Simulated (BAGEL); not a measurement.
**C3H2F4 (SMILES F/C=C/C(F)(F)F) at PBE0/6-31G(d) (density fitting with cc-pvqz-jkfit, spherical functions)**

What is the energy change on altering one bond length of C3H2F4 at PBE0/6-31G* (density fitting with cc-pvqz-jkfit, spherical functions)? 

Program for the calculation: BAGEL 1.2.2.

### Step 1. Starting point

C3H2F4: 9 atoms, total charge 0, spin state singlet. As SMILES, `F/C=C/C(F)(F)F`. The coordinates come from a PBE0-D4/def2-TZVP relaxation.

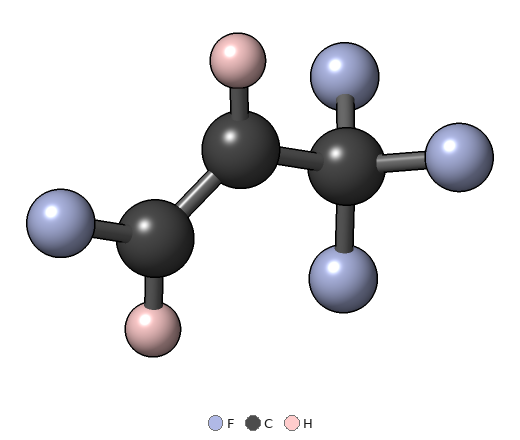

The structure, seen from a chosen angle (fluorine light blue, carbon dark grey, hydrogen pink).

### Step 2. The energy at PBE0/6-31G(d) (density fitting with cc-pvqz-jkfit, spherical functions)

Input file calc.json:

```json
{ "bagel" : [

{
  "title" : "molecule",
  "basis" : "6-31gs.json",
  "df_basis" : "cc-pvqz-jkfit",
  "angstrom" : "true",
  "geometry" : [
    { "atom" : "F", "xyz" : [       0.590290,      -2.058840,       1.419150 ] },
    { "atom" : "C", "xyz" : [       0.552520,      -1.156780,       0.448730 ] },
    { "atom" : "C", "xyz" : [      -0.245360,      -0.108770,       0.511630 ] },
    { "atom" : "C", "xyz" : [      -0.289000,       0.902920,      -0.574830 ] },
    { "atom" : "F", "xyz" : [      -1.519290,       1.000270,      -1.099280 ] },
    { "atom" : "F", "xyz" : [       0.030820,       2.122030,      -0.117010 ] },
    { "atom" : "F", "xyz" : [       0.551000,       0.620850,      -1.578300 ] },
    { "atom" : "H", "xyz" : [       1.230340,      -1.380110,      -0.366320 ] },
    { "atom" : "H", "xyz" : [      -0.901340,       0.058430,       1.356220 ] }
  ]
},

{ "title" : "ks", "xc_func" : "pbe0" },

{ "title" : "print", "file" : "orbitals.molden", "orbitals" : "true" }

]}
```

The basis set 6-31G* is read from a file made from the Basis Set Exchange's data (not shown).

Launch:

```bash
$ BAGEL_NUM_THREADS=1 BAGEL calc.json > calc.out
```

What it wrote:

```text
* using 1 threads per process

  ===============================================================
  ===============================================================

  *** Geometry ***

  { "atom" : "F", "xyz" : [      1.115486,     -3.890644,      2.681805 ] },
  { "atom" : "C", "xyz" : [      1.044111,     -2.185997,      0.847977 ] },
  { "atom" : "C", "xyz" : [     -0.463663,     -0.205546,      0.966841 ] },
  { "atom" : "C", "xyz" : [     -0.546131,      1.706272,     -1.086271 ] },
  { "atom" : "F", "xyz" : [     -2.871042,      1.890236,     -2.077338 ] },
  { "atom" : "F", "xyz" : [      0.058241,      4.010056,     -0.221117 ] },
  { "atom" : "F", "xyz" : [      1.041239,      1.173236,     -2.982555 ] },
  { "atom" : "H", "xyz" : [      2.325006,     -2.608030,     -0.692244 ] },
  { "atom" : "H", "xyz" : [     -1.703286,      0.110417,      2.562884 ] },

  Number of auxiliary basis functions:      844

  Since a DF basis is specified, we compute 2- and 3-index integrals:
    o Being stored without compression. Storage requirement is 0.070 GB

  Number of basis functions:      102
  Number of electrons      :       56

    * METHOD: MOLECULE                             0.89

  *** Kohn-Sham DFT ***

    * Removing 17995 points whose weight is below 1.00e-10
    * Grid points: 116159

  === Nuclear Repulsion ===
   319.6507434587

       - DIIS with orbital gradients will be used.

  === KS iteration (pbe0 / 6-31gs.json) ===
      0       -466.58350290          0.13134275           0.84
      1       -332.18629616          0.18892580           0.80
      2       -338.25249937          0.16829197           0.78
      3       -505.05374821          0.09839267           0.74
      4       -487.57857319          0.12183409           0.75
      5       -488.06101908          0.12513661           0.79
      6       -496.72122048          0.10808720           0.72
      7       -465.29791583          0.18827269           0.79
      8       -435.65998436          0.18726319           0.75
      9       -511.67088476          0.06100816           0.73
     10       -513.73437565          0.03109313           0.76
     11       -514.19993496          0.01432468           0.74
     12       -514.34693289          0.00162504           0.75
     13       -514.34797387          0.00118576           0.77
     14       -514.34883167          0.00022752           0.75
     15       -514.34886643          0.00003726           0.76
     16       -514.34886731          0.00001574           0.77
     17       -514.34886749          0.00000478           0.74
     18       -514.34886751          0.00000134           0.77
     19       -514.34886751          0.00000043           0.73
     20       -514.34886751          0.00000018           0.74
     21       -514.34886751          0.00000004           0.71
     22       -514.34886751          0.00000001           0.73
     23       -514.34886751          0.00000001           0.76
    * SCF iteration converged.

    * Permanent dipole moment:
           (   -0.140863,     0.369868,    -0.200028) a.u.

    * METHOD: KS                                  19.16

    * METHOD: PRINT                                0.05

  ===============================================================
```

Wall time 21 s (1 thread of AMD EPYC 7R43 (Zen 3), shared host); peak memory 0.59 GiB.

### Step 3. The distorted shape, same level

Input file dft.json:

```json
{ "bagel" : [

{
  "title" : "molecule",
  "basis" : "6-31gs.json",
  "df_basis" : "cc-pvqz-jkfit",
  "angstrom" : true,
  "geometry" : [
    { "atom" : "F", "xyz" : [    0.251385,   -1.947177,    1.826669 ] },
    { "atom" : "C", "xyz" : [    0.213615,   -1.045117,    0.856249 ] },
    { "atom" : "C", "xyz" : [   -0.584265,    0.002893,    0.919149 ] },
    { "atom" : "C", "xyz" : [   -0.627905,    1.014583,   -0.167311 ] },
    { "atom" : "F", "xyz" : [   -1.858195,    1.111933,   -0.691761 ] },
    { "atom" : "F", "xyz" : [   -0.308085,    2.233693,    0.290509 ] },
    { "atom" : "F", "xyz" : [    0.212095,    0.732513,   -1.170781 ] },
    { "atom" : "H", "xyz" : [    1.230340,   -1.380110,   -0.366320 ] },
    { "atom" : "H", "xyz" : [   -1.240245,    0.170093,    1.763739 ] }
  ]
},
{ "title" : "ks", "xc_func" : "pbe0" },
{ "title" : "print", "file" : "orbitals.molden", "orbitals" : true }

]}
```

The basis set 6-31G* is read from a file made from the Basis Set Exchange's data (not shown).

Launch:

```bash
$ BAGEL_NUM_THREADS=1 BAGEL dft.json > dft.out
```

What it wrote:

```text
* using 1 threads per process

  ===============================================================
  ===============================================================

  *** Geometry ***

  { "atom" : "F", "xyz" : [      0.475049,     -3.679631,      3.451904 ] },
  { "atom" : "C", "xyz" : [      0.403674,     -1.974985,      1.618076 ] },
  { "atom" : "C", "xyz" : [     -1.104101,      0.005467,      1.736940 ] },
  { "atom" : "C", "xyz" : [     -1.186568,      1.917284,     -0.316172 ] },
  { "atom" : "F", "xyz" : [     -3.511480,      2.101249,     -1.307239 ] },
  { "atom" : "F", "xyz" : [     -0.582196,      4.221068,      0.548982 ] },
  { "atom" : "F", "xyz" : [      0.400801,      1.384249,     -2.212455 ] },
  { "atom" : "H", "xyz" : [      2.325006,     -2.608030,     -0.692244 ] },
  { "atom" : "H", "xyz" : [     -2.343723,      0.321429,      3.332984 ] },

  Number of auxiliary basis functions:      844

  Since a DF basis is specified, we compute 2- and 3-index integrals:
    o Being stored without compression. Storage requirement is 0.070 GB

  Number of basis functions:      102
  Number of electrons      :       56

    * METHOD: MOLECULE                             0.92

  *** Kohn-Sham DFT ***

    * Removing 17435 points whose weight is below 1.00e-10
    * Grid points: 116719

  === Nuclear Repulsion ===
   317.6229419499

       - DIIS with orbital gradients will be used.

  === KS iteration (pbe0 / 6-31gs.json) ===
      0       -466.99166928          0.13143850           0.77
      1       -335.16283926          0.19451721           0.72
      2       -339.59247526          0.16803863           0.68
      3       -489.29655261          0.14215165           0.67
      4       -494.01427543          0.10956134           0.67
      5       -491.87681256          0.13124267           0.70
      6       -498.00693095          0.10542546           0.66
      7       -498.08478881          0.10257078           0.66
      8       -430.50356882          0.19812847           0.69
      9       -508.88717250          0.06774883           0.67
     10       -509.42324539          0.07270396           0.67
     11       -514.12036736          0.01293202           0.71
     12       -514.19246707          0.01030178           0.67
     13       -514.25891043          0.00329346           0.68
     14       -514.26645120          0.00159010           0.68
     15       -514.26783055          0.00044357           0.67
     16       -514.26788753          0.00029014           0.67
     17       -514.26794150          0.00007561           0.66
     18       -514.26794492          0.00002668           0.70
     19       -514.26794533          0.00000766           0.68
     20       -514.26794536          0.00000353           0.68
     21       -514.26794537          0.00000250           0.70
     22       -514.26794537          0.00000026           0.71
     23       -514.26794537          0.00000008           0.69
     24       -514.26794537          0.00000004           0.69
     25       -514.26794537          0.00000002           0.70
     26       -514.26794537          0.00000001           0.72
     27       -514.26794537          0.00000000           0.68
    * SCF iteration converged.

    * Permanent dipole moment:
           (   -0.092347,     0.362484,    -0.268191) a.u.

    * METHOD: KS                                  20.23

    * METHOD: PRINT                                0.05

  ===============================================================
```

Run time: 22 s. Hardware: 1 thread of AMD EPYC 7R43 (Zen 3), shared host; peak memory 0.59 GiB.

### Step 4. Results

At PBE0/6-31G* (density fitting with cc-pvqz-jkfit, spherical functions):

```
                                                         quantity          value
                                        first shape: total energy  -514.34887 Eh
                                       first shape: dipole moment         1.13 D
                                         first shape: HOMO energy       -8.19 eV
                                         first shape: LUMO energy       -0.15 eV
                                       first shape: HOMO–LUMO gap        8.04 eV
                                    distorted shape: total energy  -514.26795 Eh
                                   distorted shape: dipole moment         1.17 D
                                     distorted shape: HOMO energy       -8.29 eV
                                     distorted shape: LUMO energy       -0.80 eV
                                   distorted shape: HOMO–LUMO gap        7.48 eV
energy change with the C2–H8 bond stretched from 1.083 to 1.625 Å       2.202 eV
```

What this shows: With the C2–H8 bond stretched from 1.083 to 1.625 Å the energy rises by 2.20 eV (51 kcal/mol). The first shape isn't relaxed at this level, so the change isn't measured from a minimum.
